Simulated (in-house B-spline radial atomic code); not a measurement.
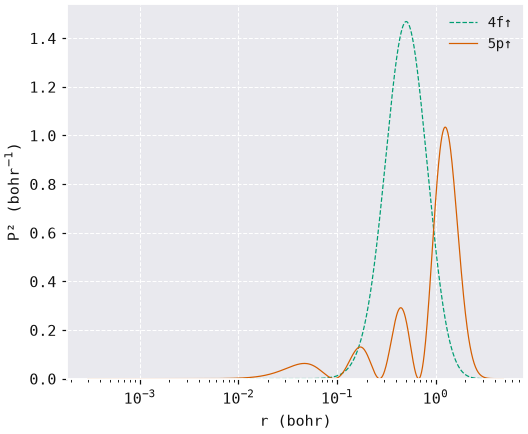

System: Ho⁶⁺ (Z = 67, 61 electrons), configuration [Kr] 4d10 4f9 5s2 5p4 (high spin). Level of theory: non-relativistic SCAN, spin-polarised, spherical fractional occupations, point nucleus, basis-set limit. Computed with an in-house B-spline radial code.

```
Z = 67
electrons = 61.0
configuration = [Kr] 4d10 4f9 5s2 5p4
hamiltonian = nr
method = scan,scan
spin_polarised = True
```

Launched within a batch that task.json describes:
```bash
python run_scf.py task.json out
```

The plot shows the radial probability densities P² of 5p up and 4f up.

Read the plot.

Answer. 4f up: outer maximum at 0.504 bohr, ⟨r⟩ = 0.699 bohr, 0 nodes, eigenvalue −98.3 eV; 5p up: outer maximum at 1.25 bohr, ⟨r⟩ = 1.37 bohr, 3 nodes, eigenvalue −101.9 eV.

The calculation behind this took 0.36 s (wall time) on one thread (processor not recorded).
